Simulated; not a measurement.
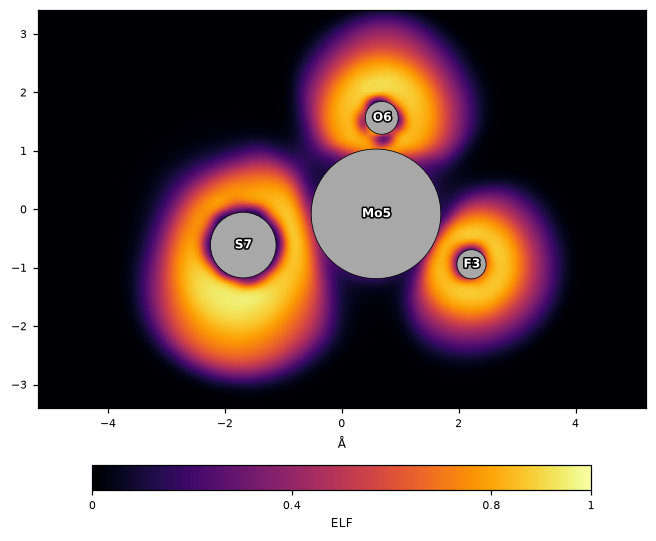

The picture shows: CH₃F₃MoOS. Electron localisation function on the plane of atoms F3, Mo5 and O6. Grey discs cover the atomic cores.

Geometry: PBE0-D4/def2-SVP; core potentials replace the inner electrons of Mo.

Method: isolated molecule in a Gaussian basis; Kohn-Sham density functional theory, functional PBE0.

```xyz
10

C     0.3358   -1.7911    0.0054
F    -0.7332    0.4855   -1.4646
F    -1.3278    2.7780   -0.5141
F    -0.4104    2.1308    1.7339
Mo   -0.2090    1.4190    0.0465
O     1.3761    1.6415   -0.3369
S    -0.3411   -0.6051    1.2001
H     1.3919   -1.5734   -0.2067
H    -0.2487   -1.7507   -0.9241
H     0.2495   -2.7857    0.4634
```

> Read the bonding off the picture.

The plane passes through F, Mo, O and S nuclei. Mo–O (1.65 Å): the ELF peaks at about 0.75 in the valence shell of O, 0.6 Å from its nucleus, and is about 0.40 at the midpoint. Mo–F (1.85 Å): the ELF peaks at about 0.80 in the valence shell of F, 0.5 Å from its nucleus, and drops to about 0.25 between the two atoms. Mo–S (2.33 Å): the ELF peaks at about 0.85 in the valence shell of S, 0.9 Å from its nucleus, and is about 0.55 at the midpoint.

The run behind this (10 atoms in its input) needed 7.8 s (wall time) on 2 threads of Intel Xeon Platinum 8488C (Sapphire Rapids). Launch command: `dft run input.yaml --threads 2 --pin off --max-ram 6090MiB --events-out events.jsonl --progress --plain --runs-dir runs`. The host was shared, so the time is rough. The program was a development build.
